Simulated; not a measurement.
# λ, α²F and ρ(T) of Cu-Rh-Cu stack of (111) layers

Question: is the lattice of Cu-Rh-Cu stack of (111) layers stable, and if so, what are its coupling constant and resistivity?

Calculated with an electronic-structure code; DFT PBEsol, scalar-relativistic, plane waves, PAW; PAW set soft_1.

**1. Starting point**

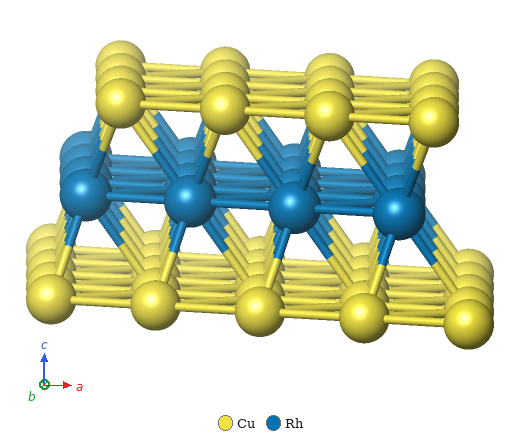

The starting structure, seen nearly edge on (copper yellow, rhodium blue). 4×4×1 cells are drawn. Some periodic images of atoms are drawn too.

The cell holds 3 atoms: 2 Cu and 1 Rh. Its edges and angles: a = 2.687 Å, b = 2.687 Å, c = 15.388 Å, α = 90.0°, β = 90.0°, γ = 120.0°. Vacuum lies along c.

**2. Relaxing cell and atoms**

The structure is brought to rest under this functional.

File input.yaml:

```yaml
crystal:
  lattice:
    - [2.68701, 0.0, 0.0]
    - [-1.3435, 2.32702, 0.0]
    - [0.0, 0.0, 15.38786]
  atoms:
    - { symbol: Cu, position: [0.0, 0.0, 0.35742457] }
    - { symbol: Rh, position: [0.33333333, 0.66666667, 0.5] }
    - { symbol: Cu, position: [0.66666667, 0.33333333, 0.64257543] }
  periodic: [true, true, false]
kpoints:
  mp_grid: { grid: [12, 12, 1] }
hamiltonian:
  xc: pbesol
  pseudopotentials: { kind: paw, paw: { folder: soft_1 }, xc_functional: pbe }
scf:
  occupations: { method: gaussian, width: 0.1 }
output:
  forces: true
  stress: true
  eigenvalues: true
relax:
  adjacent_minimum: "off"
  f_tol: 0.005
  max_steps: 80
  cell: { stress_2d_tol: 0.02 }
```

Started as:

```console
dft run input.yaml --threads 4 --pin off --max-ram 12288MiB --backend cpu --events-out ev --progress --plain --runs-dir out
```

Numbers of over 12 decimals in the logs are rounded to 6 here.

Log:

```text
Warning: crystal.periodic: the lattice vector that does not repeat stood 0.000° off the slab's normal, 15.388 Å along it as the deck builds it. The run solves the slab on a vector along the normal, 32.576 Å long, with every atom where it was (on the deck's vector they left 11.00 Å outside them, and the widest stretch free of ions among them is 2.19 Å). A fractional position that the run reports is one of the run's ce [...]
crystal.periodic: the lattice vector that does not repeat stood 0.000° off the slab's normal, 15.388 Å along it as the deck builds it. The run solves the slab on a vector along the normal, 32.576 Å long, with every atom where it was (on the deck's vector they left 11.00 Å outside them, and the widest stretch free of ions among them is 2.19 Å). A fractional position that the run reports is one of the run's cell, which [...]
Engine: dft, aarch64-unknown-linux-gnu
Pseudopotentials: kind: paw
Pseudopotential: Cu, paw, valence charge 19, recommended cutoff 420 eV (normal), soft_1/Cu.paw
Pseudopotential: Rh, paw, valence charge 17, recommended cutoff 420 eV (normal), soft_1/Rh.paw
Functional definition: PBEsol
  exchange = pbesol_x
  correlation = pbesol_c
Crystal: 3 atoms, lattice volume = 203.687 Å³
Basis set: ecut = 420 eV, 4027 PW (Γ), exchange–correlation on 36×36×450 points (8 copies of the dense FFT grid, shifted against one another)
Bands: 33, of which v1, the nominal top of the filled ones, is band 28 counted from 1 (27 counted from 0)
Symmetry: 12 space group operations
Space group: P-3m1 (ITA 164), of the structure as read, at distance tolerance 5.9e-5 Å
k-points: 19 of 144
Non-local potential: Cu, projectors of the file, l = 0: 3, l = 1: 2, l = 2: 3, l = 3: 1
Non-local potential: Rh, projectors of the file, l = 0: 3, l = 1: 2, l = 2: 2, l = 3: 1
PAW form: soft (Blöchl's): semilocal exchange-correlation on the pseudo side does not see the compensation charge
PAW frozen core: Cu, regenerated for the run's functional, and the local potential with it (the file was generated under x = pbe(κ = 0.804, μ = 0.219515), c = pbe(β = 0.066725))
PAW frozen core: Rh, regenerated for the run's functional, and the local potential with it (the file was generated under x = pbe(κ = 0.804, μ = 0.219515), c = pbe(β = 0.066725))
PAW one-centre angular grid: Cu, 590 points (default); XC on 64 Gauss nodes
PAW one-centre angular grid: Rh, 590 points (default); XC on 64 Gauss nodes
Initial density: superposition of atomic densities (neutral atoms: chi_scale 0, normalization atom)
Initial wavefunctions: pseudopotential atomic-orbital guess
Functional: x = pbesol(κ = 0.804, μ = 0.123457), c = pbesol(β = 0.046)
SCF iter   1: F=—  HF=-19517.646193 eV  |F-HF|=—  |Δ(HF+E_count)|=         —  Δρ=1.40e-1  dr2=3.76e1  ethr=3.10e-3  ⟨swp⟩=15.0  Hψ=4524  notcnv=0
preconditioner: auto → LDOS  [metal: Δε(μ)=0.015 eV  Ē_g=6.168 eV  σ=0.100 eV  W_gap=0.09  n_scr=22 (ndim 8)  ℏωp=14.5 eV  f_vac=0.752  D(μ)=7.95/eV (n_scr^D=26)  β→1.0]
SCF iter   2: F=—  HF=-19523.327810 eV  |F-HF|=—  |Δ(HF+E_count)|=    5.68e0  Δρ=1.47e-1  dr2=4.47e1  ethr=3.10e-3  ⟨swp⟩=4.6  Hψ=2023  notcnv=0  defer=9
SCF iter   3: F=—  HF=-19516.305857 eV  |F-HF|=—  |Δ(HF+E_count)|=    7.02e0  Δρ=7.73e-2  dr2=6.77e0  ethr=3.10e-3  ⟨swp⟩=3.1  Hψ=1588  notcnv=0  defer=18
SCF iter   4: F=—  HF=-19514.558891 eV  |F-HF|=—  |Δ(HF+E_count)|=    1.75e0  Δρ=9.96e-3  dr2=3.37e-1  ethr=3.10e-3  ⟨swp⟩=2.7  Hψ=1593  notcnv=0  defer=17
SCF iter   5: F=—  HF=-19514.546137 eV  |F-HF|=—  |Δ(HF+E_count)|=   1.28e-2  Δρ=3.29e-3  dr2=8.43e-3  ethr=6.13e-4  ⟨swp⟩=2.8  Hψ=1194  notcnv=0  defer=13
SCF iter   6: F=—  HF=-19514.556069 eV  |F-HF|=—  |Δ(HF+E_count)|=   9.93e-3  Δρ=2.21e-3  dr2=1.45e-2  ethr=1.53e-5  ⟨swp⟩=3.4  Hψ=1554  notcnv=0  defer=13
SCF iter   7: F=—  HF=-19514.553987 eV  |F-HF|=—  |Δ(HF+E_count)|=   2.08e-3  Δρ=6.52e-4  dr2=6.81e-4  ethr=1.53e-5  ⟨swp⟩=2.5  Hψ=947  notcnv=0  defer=13
SCF iter   8: F=—  HF=-19514.554007 eV  |F-HF|=—  |Δ(HF+E_count)|=   2.02e-5  Δρ=2.04e-4  dr2=2.27e-4  ethr=1.24e-6  ⟨swp⟩=2.4  Hψ=1084  notcnv=0  defer=13
SCF iter   9: F=—  HF=-19514.554005 eV  |F-HF|=—  |Δ(HF+E_count)|=   2.05e-6  Δρ=8.01e-5  dr2=1.05e-5  ethr=4.12e-7  ⟨swp⟩=2.3  Hψ=954  notcnv=0  defer=13
SCF iter  10: F=—  HF=-19514.553987 eV  |F-HF|=—  |Δ(HF+E_count)|=   1.78e-5  Δρ=2.99e-5  dr2=2.50e-6  ethr=1.91e-8  ⟨swp⟩=3.1  Hψ=1272  notcnv=0  defer=13
SCF iter  11: F=—  HF=-19514.553987 eV  |F-HF|=—  |Δ(HF+E_count)|=   2.08e-7  Δρ=1.08e-5  dr2=2.50e-7  ethr=4.55e-9  ⟨swp⟩=2.0  Hψ=876  notcnv=0  defer=13
iter 12 did not close the SCF: its close was put off until two iterations running show no level that it waits for move by more than its bar (scf_convergence_deferred on its scf_iter line)
SCF iter  12: F=-19514.553987 eV  HF=-19514.553987 eV  |F-HF|=2.13e-9  |Δ(HF+E_count)|=   9.41e-8  Δρ=3.02e-6  dr2=1.19e-8  ethr=1.82e-10  ⟨swp⟩=16.8  Hψ=3703  notcnv=0
iter 13 did not close the SCF: its close was put off until two iterations running show no level that it waits for move by more than its bar (scf_convergence_deferred on its scf_iter line)
SCF iter  13: F=-19514.553987 eV  HF=-19514.553987 eV  |F-HF|=1.77e-8  |Δ(HF+E_count)|=   7.12e-9  Δρ=1.19e-6  dr2=2.42e-9  ethr=2.16e-11  ⟨swp⟩=3.6  Hψ=2238  notcnv=0
SCF iter  14: F=-19514.553987 eV  HF=-19514.553987 eV  |F-HF|=1.75e-10  |Δ(HF+E_count)|=   1.91e-8  Δρ=5.45e-7  dr2=4.70e-10  ethr=4.39e-12  ⟨swp⟩=4.6  Hψ=2468  notcnv=0
SCF 1 converged in 14 iterations: F = -19514.553987 eV  dr2 = 4.70e-10
  greatest PAW one-centre occupation: 1.000 electrons in one spin orbital (limit 2), on the Cu atom at site 2 (counted from 0), in its partial waves of l = 0
relax step   1: F+E_penalty+E_count = -19514.55398680 eV  Δ(F+E_penalty+E_count) = +0.000e0 eV  max|allowed force component| = 6.302e-1 eV/Å  Δτ_max = 0.0000 Å  P = -12.734 N/m  Ω = 203.687 Å³  fix = [c, alpha, beta]  reactions: c +0.000 N/m  (14 SCF iters, dr2 threshold 1.00e-7 eV, accepted)
Crystal: 3 atoms, lattice volume = 188.213 Å³
Basis set: ecut = 420 eV, 3775 PW (Γ), exchange–correlation on 36×36×450 points (8 copies of the dense FFT grid, shifted against one another)
Initial density: handed on by an earlier stage of this run
Initial wavefunctions: those handed on with the density
iter 1 solved again at ethr=1.02e-3 eV; its pass at ethr=3.10e-3 eV (dr2=5.60e-1 eV) is discarded
SCF iter   1: F=—  HF=-19514.903329 eV  |F-HF|=—  |Δ(HF+E_count)|=         —  Δρ=2.18e-2  dr2=5.68e-1  ethr=1.02e-3  ⟨swp⟩=1.7  Hψ=4330  notcnv=0
[...]
Crystal: 3 atoms, lattice volume = 185.598 Å³
Basis set: ecut = 420 eV, 3715 PW (Γ), exchange–correlation on 36×36×450 points (8 copies of the dense FFT grid, shifted against one another)
iter 1 solved again at ethr=1.74e-5 eV; its pass at ethr=3.10e-3 eV (dr2=9.56e-3 eV) is discarded
SCF iter   1: F=—  HF=-19514.841998 eV  |F-HF|=—  |Δ(HF+E_count)|=         —  Δρ=3.43e-3  dr2=1.07e-2  ethr=1.74e-5  ⟨swp⟩=4.2  Hψ=4591  notcnv=0
preconditioner: auto → LDOS  [metal: Δε(μ)=0.069 eV  Ē_g=7.231 eV  σ=0.100 eV  W_gap=0.36  n_scr=22 (ndim 8)  ℏωp=15.2 eV  f_vac=0.757  D(μ)=1.63/eV (n_scr^D=12)  β→1.0]
SCF iter   2: F=—  HF=-19514.842973 eV  |F-HF|=—  |Δ(HF+E_count)|=   9.75e-4  Δρ=4.31e-3  dr2=1.92e-2  ethr=1.74e-5  ⟨swp⟩=2.7  Hψ=1347  notcnv=0
SCF iter   3: F=—  HF=-19514.839481 eV  |F-HF|=—  |Δ(HF+E_count)|=   3.49e-3  Δρ=1.96e-3  dr2=4.55e-3  ethr=1.74e-5  ⟨swp⟩=3.0  Hψ=1443  notcnv=0
SCF iter   4: F=—  HF=-19514.838634 eV  |F-HF|=—  |Δ(HF+E_count)|=   8.47e-4  Δρ=4.03e-4  dr2=1.81e-4  ethr=8.27e-6  ⟨swp⟩=2.8  Hψ=1060  notcnv=0
SCF iter   5: F=—  HF=-19514.838614 eV  |F-HF|=—  |Δ(HF+E_count)|=   2.04e-5  Δρ=8.44e-5  dr2=1.15e-5  ethr=3.29e-7  ⟨swp⟩=3.2  Hψ=1405  notcnv=0
SCF iter   6: F=—  HF=-19514.838620 eV  |F-HF|=—  |Δ(HF+E_count)|=   6.88e-6  Δρ=2.19e-5  dr2=6.91e-7  ethr=2.09e-8  ⟨swp⟩=3.8  Hψ=1536  notcnv=0
SCF iter   7: F=-19514.838623 eV  HF=-19514.838622 eV  |F-HF|=1.99e-7  |Δ(HF+E_count)|=   1.91e-6  Δρ=5.14e-6  dr2=8.42e-8  ethr=5.45e-10  ⟨swp⟩=13.5  Hψ=3854  notcnv=0
SCF 3 converged in 7 iterations: F = -19514.838623 eV  dr2 = 8.42e-8
relax step   3: F+E_penalty+E_count = -19514.83862256 eV  Δ(F+E_penalty+E_count) = -1.383e-2 eV  max|allowed force component| = 5.147e-2 eV/Å  Δτ_max = 0.0381 Å  P = -0.148 N/m  Ω = 185.598 Å³  energy of the carried Pulay correction = +2.455e-3 eV  fix = [c, alpha, beta]  reactions: c -0.000 N/m  (7 SCF iters, dr2 threshold 3.00e-7 eV, accepted)
[...]
relax step   4: F+E_penalty+E_count = -19514.83935634 eV  Δ(F+E_penalty+E_count) = -7.338e-4 eV  max|allowed force component| = 1.679e-3 eV/Å  Δτ_max = 0.0110 Å  P = +0.002 N/m  Ω = 185.069 Å³  energy of the carried Pulay correction = +2.531e-3 eV  fix = [c, alpha, beta]  reactions: c +0.000 N/m  (7 SCF iters, dr2 threshold 1.66e-7 eV, accepted)
Initial wavefunctions: pseudopotential atomic-orbital guess (no wavefunctions were taken with the density)
iter 1 solved again at ethr=8.39e-6 eV; its pass at ethr=3.10e-3 eV (dr2=4.61e-3 eV) is discarded
SCF iter   1: F=—  HF=-19514.836501 eV  |F-HF|=—  |Δ(HF+E_count)|=         —  Δρ=1.19e-4  dr2=6.53e-6  ethr=8.39e-6  ⟨swp⟩=4.2  Hψ=6643  notcnv=0
eigensolver tolerance schedule: the retry pair's looser diagonalisation over-reported the residual by 705.54 of it (diagonalisation noise at an unbounded share of the residual, at the tolerance the schedule requests for it); recorded, not acted on — ethr = c·dr2/N_el stays at c = 1.0e-1
preconditioner: auto → LDOS  [metal: Δε(μ)=0.096 eV  Ē_g=7.249 eV  σ=0.100 eV  W_gap=0.49  n_scr=22 (ndim 8)  ℏωp=15.2 eV  f_vac=0.757  D(μ)=1.56/eV (n_scr^D=12)  β→1.0]
SCF iter   2: F=—  HF=-19514.836594 eV  |F-HF|=—  |Δ(HF+E_count)|=   9.28e-5  Δρ=6.22e-4  dr2=5.31e-4  ethr=1.19e-8  ⟨swp⟩=5.2  Hψ=2216  notcnv=0
SCF iter   3: F=—  HF=-19514.836608 eV  |F-HF|=—  |Δ(HF+E_count)|=   1.37e-5  Δρ=6.65e-4  dr2=4.98e-4  ethr=1.19e-8  ⟨swp⟩=4.3  Hψ=1770  notcnv=0
SCF iter   4: F=—  HF=-19514.836505 eV  |F-HF|=—  |Δ(HF+E_count)|=   1.03e-4  Δρ=1.38e-4  dr2=1.87e-5  ethr=1.19e-8  ⟨swp⟩=4.1  Hψ=1645  notcnv=0
SCF iter   5: F=—  HF=-19514.836513 eV  |F-HF|=—  |Δ(HF+E_count)|=   8.34e-6  Δρ=3.60e-5  dr2=1.57e-6  ethr=1.19e-8  ⟨swp⟩=3.5  Hψ=1497  notcnv=0
SCF iter   6: F=—  HF=-19514.836402 eV  |F-HF|=—  |Δ(HF+E_count)|=   1.11e-4  Δρ=5.96e-6  dr2=3.95e-8  ethr=2.85e-9  ⟨swp⟩=2.6  Hψ=1059  notcnv=0
SCF iter   7: F=—  HF=-19514.836402 eV  |F-HF|=—  |Δ(HF+E_count)|=   5.76e-8  Δρ=1.03e-6  dr2=1.19e-9  ethr=7.18e-11  ⟨swp⟩=4.3  Hψ=1633  notcnv=0
SCF iter   8: F=—  HF=-19514.836402 eV  |F-HF|=—  |Δ(HF+E_count)|=   2.80e-8  Δρ=1.16e-7  dr2=1.55e-11  ethr=2.17e-12  ⟨swp⟩=3.6  Hψ=1374  notcnv=0
SCF iter   9: F=-19514.836402 eV  HF=-19514.836402 eV  |F-HF|=3.20e-10  |Δ(HF+E_count)|=   2.90e-9  Δρ=3.24e-8  dr2=9.72e-13  ethr=1.00e-12  ⟨swp⟩=13.3  Hψ=5079  notcnv=0
SCF 5 converged in 9 iterations: F = -19514.836402 eV  dr2 = 9.72e-13
  Residual-converged pass: ⟨swp⟩=1.1  Hψ=704  notcnv=0  max |occ|·‖R‖ = 7.0e-9 eV (tolerance 1.0e-8 eV)  dr2=9.72e-13  dr2_onsite=3.51e-13  max |Δocc| = 1.0e-12
relax step   5: F+E_penalty+E_count = -19514.83640223 eV  Δ(F+E_penalty+E_count) = +2.954e-3 eV  max|allowed force component| = 1.941e-3 eV/Å  Δτ_max = 0.0000 Å  P = +0.017 N/m  Ω = 185.069 Å³  fix = [c, alpha, beta]  reactions: c +0.000 N/m  stress off target by 1.66e-2 N/m on what of the cell is left free  SCF on the basis re-selected at this cell (its energy is not comparable with the rows above)  (9 SCF iters)
basis re-selected at this cell: Δ(F+E_penalty+E_count) = +2.954e-3 eV, ΔP = +0.015 N/m vs the last step (what re-selecting the basis moved, of the pressure what is left beyond the Pulay correction that the steps carried, after the strain that the cell walked since its last selection, with what the two solves' SCF thresholds leave and, on support functions, any second-order correction that the steps lacked; it is no m [...]
SCF converged after 9 iterations
Free energy (F): -19514.836402 eV
Harris-Foulkes:  -19514.836402 eV  (|F-HF|=3.20e-10)
Internal energy: -19514.828590 eV  (E = F + TS)
E sigma→0 (E₀):  -19514.832496 eV
Entropy (-TS):   -0.007812 eV (-2.604 meV/atom)
Fermi energy:    -5.110618 eV
--- Per-component energies (eV) ---
  E_band       = -2076.079602
  E_kinetic    = 1062.708257
  E_local      = -301946.987330  (includes V_loc(G=0)·N_el)
  E_nonlocal   = 2090.535717
  E_hartree    = 149462.582242
  E_xc         = -336.285097
  E_vxc        = -428.414068  (∫ρ·V_xc dr)
  E_paw        = -7103.031014  (= ΣΔE_a)
  E_vpaw       = -1779.088713  (= ΣTr[D̂ρ^β])
  E_aug_tail   = 0.001926  (compensation charges beyond the density's cutoff)
  E_ewald      = 137254.958102
  E_core_change = 0.688606  (= ΣΔE_core)
  E_smearing   = -0.007812  (= −TS)
  E_closure    = 0.000000  (closes the sum)
  Σ components = -19514.836402   (vs F -19514.836402, Δ=0.00e0)
--- Forces (eV/Å), atoms counted from 1 ---
  atom   1  Cu     0.00000000     0.00000000    -0.00194051
  atom   2  Rh     0.00000000    -0.00000000     0.00000000
  atom   3  Cu    -0.00000000    -0.00000000     0.00194051
  max |Σ_I F_I| component: 1.85e-17 eV/Å
--- 2D stress c σ (N/m, compression-positive) ---
        0.016604       0.000000       0.000000
        0.000000       0.016604       0.000000
        0.000000       0.000000       0.000000
  P = ½ c Tr σ = 0.0166 N/m
--- Band table (eV; the first three rows and the last of 19) ---
  k-point 0: bands = [... 24 lower, -6.7093, -6.6424, -6.6424, -6.1423, -4.9078, -4.9078, -4.7965, -0.3243, ... 1 higher]
  k-point 1: bands = [... 24 lower, -6.7895, -6.7540, -6.6216, -5.7414, -5.5564, -4.9453, -3.7934, -0.1264, ... 1 higher]
  k-point 2: bands = [... 24 lower, -7.0675, -6.8355, -6.5122, -5.9003, -5.0442, -4.9196, -2.5580, 0.4627, ... 1 higher]
  k-point 18: bands = [... 24 lower, -6.2860, -6.2860, -5.2766, 0.0844, 0.3045, 0.3045, 0.6572, 2.0297, ... 1 higher]
--- Relaxed structure (4 steps of the walk, 4 accepted, 1 SCFs on fresh bases) ---
  F+E_penalty+E_count = -19514.83640223 eV   max|allowed force component| = 1.941e-3 eV/Å   (the final SCF, on the basis selected at the relaxed cell)
  cell:  # Å, volume = 185.0692 Å³
    - [2.561266, -2.7516593988780227e-6, 0]
    - [-1.280631, 2.218123, 0]
    - [0, 0, 32.575723]
  atoms:
    - { symbol: Cu, position: [0, 0, 0.170085] }
    - { symbol: Rh, position: [0.333333, 0.666667, 0.236186] }
    - { symbol: Cu, position: [0.666667, 0.333333, 0.302287] }
```

It took 11 s on 4 threads of Arm Neoverse V2, shared host; peak memory 0.57 GiB.

The steps of the relaxation:

```
step  energy less that of the first step (eV)  largest force component (eV/Å)  volume (Å³)
   1                                   0.0000                          0.6302       203.69
   2                                  -0.2708                          0.2141       188.21
   3                                  -0.2846                          0.0515       185.60
   4                                  -0.2854                          0.0017       185.07
  5*                                  -0.2824                          0.0019       185.07
```

Relaxation steps marked * repeat the geometry before them on a plane-wave basis chosen anew for their cell, so energy and pressure can jump there.

The run keeps the 12 symmetry operations that it works with, so distortions that break them were not tested.

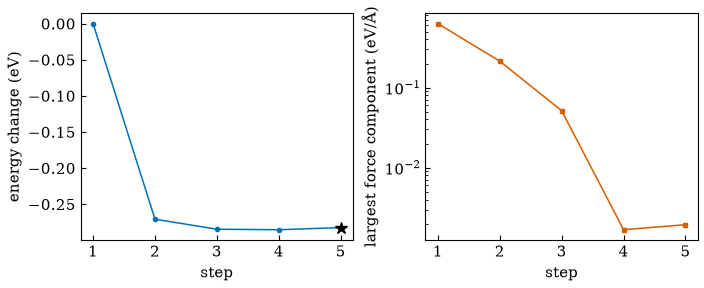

Energy and largest force along the relaxation. Stars mark steps on a basis chosen anew.

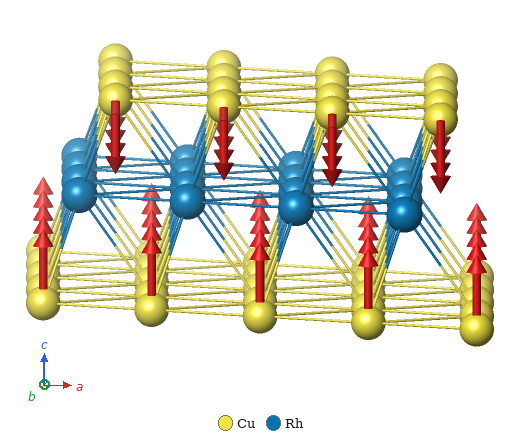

Displacements in the relaxation, exaggerated, measured against the changing cell; the longest in the cell stands for 0.04 Å. 4×4×1 cells are drawn. Some periodic images of atoms are drawn too.

```
cell as run  before  after  change
      a (Å)   2.687  2.561  -4.7 %
      b (Å)   2.687  2.561  -4.7 %
```

The atoms that moved most (Å, along periodic axes as changes of fractional coordinates times the final cell, across vacuum about the mean position):

```
atom     dx     dy      dz  length
 Cu3  0.000  0.000  -0.041   0.041
 Cu1  0.000  0.000   0.041   0.041
```

Final coordinates:

```xyz
3
Lattice="2.5613 0.0000 0.0000 -1.2806 2.2181 0.0000 0.0000 0.0000 32.5757" Properties=species:S:1:pos:R:3
Cu    0.0000    0.0000    5.5407
Rh    0.0000    1.4787    7.6939
Cu    1.2806    0.7394    9.8472
```

Numbers from this step:

| Property | Result |
| --- | --- |
| metallic on mesh | yes |
| gap on the k-mesh | 0 eV |

The relaxation ends with a largest force component of 0.0019 eV/Å.

**3. Tight relaxation**

Residual forces and stress shift phonon frequencies, so the cell is relaxed again, with tight thresholds and the mesh and smearing of this input.

input.yaml, the sections that differ from step 2:

```yaml
crystal:
  lattice:
    - [2.5612659875, -2.7517e-06, 0.0]
    - [-1.2806306107, 2.2181227868, 0.0]
    - [0.0, 0.0, 32.5757230251]
  atoms:
    - { symbol: Cu, position: [0.0, 0.0, 0.1700853836] }
    - { symbol: Rh, position: [0.3333333333, 0.6666666667, 0.2361860086] }
    - { symbol: Cu, position: [0.6666666667, 0.3333333333, 0.3022866336] }
  periodic: [true, true, false]
scf:
  occupations: { method: methfessel_paxton, width: 0.2 }
relax:
  adjacent_minimum: "off"
  f_tol: 0.001
  max_steps: 60
  cell: { stress_2d_tol: 0.002 }
# kpoints, hamiltonian, output: as in step 2
```

Log:

```text
[the first part of the log is left out]
  E_paw        = -7103.085398  (= ΣΔE_a)
  E_vpaw       = -1779.186147  (= ΣTr[D̂ρ^β])
  E_aug_tail   = 0.001924  (compensation charges beyond the density's cutoff)
  E_ewald      = 137264.280338
  E_core_change = 0.688606  (= ΣΔE_core)
  E_smearing   = 0.011451  (= −TS)
  E_closure    = -0.000000  (closes the sum)
  Σ components = -19514.826728   (vs F -19514.826728, Δ=0.00e0)
--- Forces (eV/Å), atoms counted from 1 ---
  atom   1  Cu     0.00000000     0.00000000    -0.00006120
[...]
0.000000       0.001084       0.000000
        0.000000       0.000000       0.000000
  P = ½ c Tr σ = 0.0011 N/m
--- Band table (eV; the first three rows and the last of 19) ---
[...]
--- Relaxed structure (3 steps of the walk, 3 accepted, 1 SCFs on fresh bases) ---
[...]
cell:  # Å, volume = 185.0507 Å³
    - [2.561139, -2.7515676459139637e-6, 0]
    - [-1.280567, 2.218012, 0]
    - [0, 0, 32.5757230251]
  atoms:
    - { symbol: Cu, position: [0, 0, 0.170078] }
    - { symbol: Rh, position: [0.333333, 0.666667, 0.236186] }
    - { symbol: Cu, position: [0.666667, 0.333333, 0.302294] }
```

The job ended after 9 s (4 threads; peak memory 0.57 GiB).

Little changed from the start: no atom moved by 0.005 Å and no cell edge by 0.1 %.

(Part 1 of 4 ends here.)

[Logs are printed without paths, hosts, clocks, repeated set-up lines and the standing remarks that a program may print on its own settings, such as how far it seeks lower states.]

[Hosts, paths, dates, database ids (printed as entryN), source tags and the programs' standing remarks are cut or masked in the printed files.]
